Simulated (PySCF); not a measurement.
## Excited-state calculation of C₆H₄F₃N

- system: C₆H₄F₃N (2-(trifluoromethyl)pyridine), SMILES FC(F)(F)c1ccccn1
- method: TDDFT wB97X/def2-SVPD, vertical, gas phase, core orbitals frozen in the response (PySCF 2.14.0)

The geometry comes from this level: GFN2-xTB. It belongs to a series of runs on one base structure; here: wB97X/def2-SVPD; 6 states.

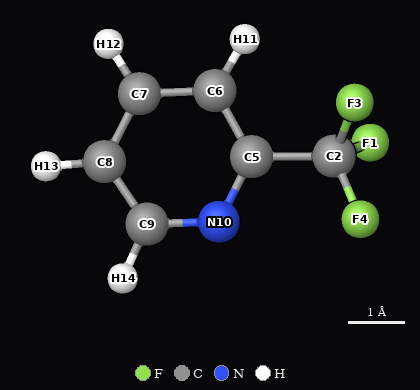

**Figure 1.** The structure (ball-and-stick view, seen at a tilt; atoms are numbered from 1 in the order of the input).

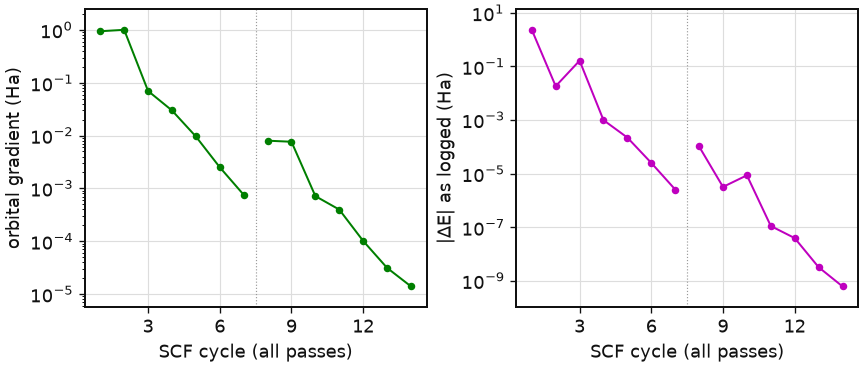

**Figure 2.** Convergence of the self-consistent field: orbital gradient and size of the energy change against the SCF cycle. The dotted line marks the change from a coarse to the final integration grid. The first 7 cycles use a coarse grid, the final grid takes over at cycle 8, and the field converges after 14 cycles in all.

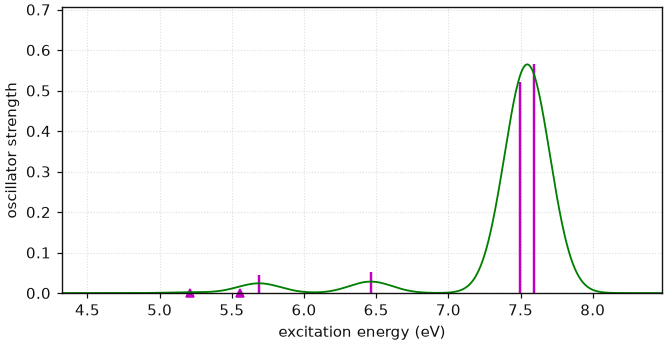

**Figure 3.** Computed excitations as sticks (degenerate states added up, dark ones marked on the axis), with a Gaussian envelope of 0.35 eV full width at half maximum, scaled to the tallest. Of the 6 states the lowest lies at 5.21 eV (f = 0.003); the strongest line is at 7.59 eV, or 163 nm (f = 0.565).

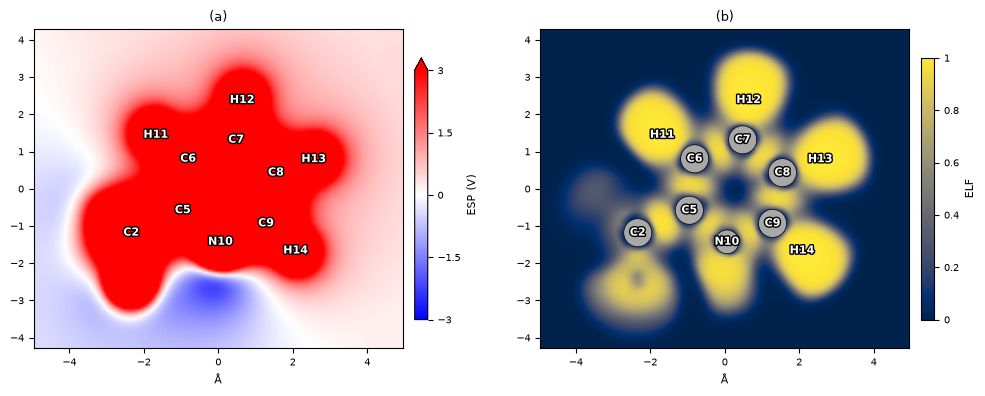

**Figure 4.** (a) electrostatic potential; (b) electron localisation function on the plane of atoms C9, C8 and H13. Grey discs, where drawn, cover atomic cores. Atoms in the plane: C, N and H. C–N (1.32 Å): the ELF peaks at about 0.95 between the atoms, which marks localised, shared-pair bonding. C–C (1.39 Å): the ELF peaks at about 0.95 between the atoms, which marks a covalent bond. C–H (1.08 Å): the ELF climbs to about 1 towards the hydrogen, as it does in any bond to H (a covalent bond by its length).

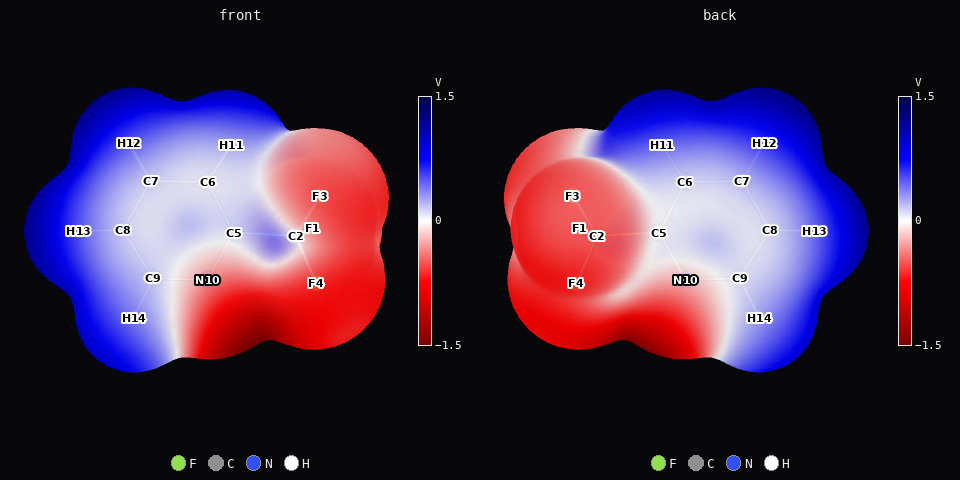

**Figure 5.** The molecular electrostatic potential painted on the density surface at 0.001 e/bohr³, seen face on and from behind; the colour scale runs from red (negative) to blue (positive). A positive charge is drawn to the negative regions and a negative charge to the positive ones. Its dipole moment is 4.46 D.

The input that produced these results follows, with the program's output.

**Input**
```
{"job": {"kind": "uv", "xc": "wB97X", "basis": "def2-SVPD", "nstates": 6, "ntriplets": 5, "tda": false}, "charge": 0, "multiplicity": 1}
F      2.635370     0.115788    -1.269152
C      2.176331    -0.090276    -0.018982
F      2.671750     0.918105     0.723784
F      2.741245    -1.210727     0.422284
C      0.665702    -0.115926     0.016710
C     -0.041716     1.068267    -0.147106
C     -1.426168     0.995382    -0.122113
C     -2.027836    -0.239477     0.060577
C     -1.217106    -1.356551     0.210209
N      0.101081    -1.298338     0.188130
H      0.477049     2.003814    -0.284050
H     -2.021234     1.888081    -0.243035
H     -3.101636    -0.335167     0.086621
H     -1.633511    -2.343446     0.353955
```

The first line tells a small driver script what to run in PySCF; the rest is the geometry in Å.

Run as:
```bash
OMP_NUM_THREADS=1 python <driver script> task.json out
```

**Log**
```
coarse grid: 13320 points
cycle   1  E = -584.5184787454  dE =  2.297e+00  |g| = 9.494e-01  |ddm| = 8.009e+00
cycle   2  E = -584.5366324858  dE = -1.815e-02  |g| = 1.010e+00  |ddm| = 3.028e+00
cycle   3  E = -584.6991054689  dE = -1.625e-01  |g| = 7.001e-02  |ddm| = 1.509e+00
cycle   4  E = -584.7000881471  dE = -9.827e-04  |g| = 2.994e-02  |ddm| = 2.541e-01
cycle   5  E = -584.7003073497  dE = -2.192e-04  |g| = 9.609e-03  |ddm| = 1.083e-01
cycle   6  E = -584.7003322830  dE = -2.493e-05  |g| = 2.509e-03  |ddm| = 3.132e-02
cycle   7  E = -584.7003348214  dE = -2.538e-06  |g| = 7.555e-04  |ddm| = 1.127e-02
final grid: 134544 points
cycle   8  E = -584.7877024655  dE = -1.022e-04  |g| = 8.004e-03  |ddm| = 1.913e-01
cycle   9  E = -584.7877056396  dE = -3.174e-06  |g| = 7.638e-03  |ddm| = 2.675e-02
cycle  10  E = -584.7877142324  dE = -8.593e-06  |g| = 7.125e-04  |ddm| = 1.383e-02
cycle  11  E = -584.7877143430  dE = -1.105e-07  |g| = 3.958e-04  |ddm| = 2.772e-03
cycle  12  E = -584.7877143821  dE = -3.913e-08  |g| = 1.008e-04  |ddm| = 2.284e-03
cycle  13  E = -584.7877143853  dE = -3.216e-09  |g| = 3.110e-05  |ddm| = 3.032e-04
cycle  14  E = -584.7877143859  dE = -6.175e-10  |g| = 1.386e-05  |ddm| = 2.420e-04
converged SCF energy = -584.7877143859

Static polarisability (au): isotropic 74.862, principal 50.499 80.634 93.454

Singlet excitations
state   eV       nm        f      main configurations
  1   5.2118    237.9   0.00347   H-1->L 0.96
  2   5.5562    223.1   0.00078   H-1->L+1 0.96
  3   5.6904    217.9   0.04345   H->L 0.60, H-2->L+1 0.21, H->L+1 0.11
  4   6.4624    191.9   0.05174   H->L+1 0.57, H-2->L 0.23, H->L 0.15
  5   7.4969    165.4   0.52159   H-2->L 0.45, H->L+1 0.22, H-2->L+1 0.22
  6   7.5913    163.3   0.56454   H-2->L+1 0.52, H-2->L 0.23, H->L 0.14

Triplet excitations (Tamm-Dancoff, eV): 4.2939 4.5383 4.8123 5.1558 5.4181
```

**Summary**

```csv
quantity,value
outcome,converged
total energy,−584.787714 hartree
HOMO,−10.54 eV
LUMO,0.59 eV
dipole moment,4.46 D
mean polarisability,74.86 a.u.
lowest singlet excitation,5.21 eV
hardware,"1 CPU thread, shared host"
wall time,61 s
peak memory,1.1 GiB
```

Settings chosen away from the usual ones: wB97X/def2-SVPD; 6 states.

Hardware used: one thread of Arm Neoverse V2. The machine was shared with other jobs.
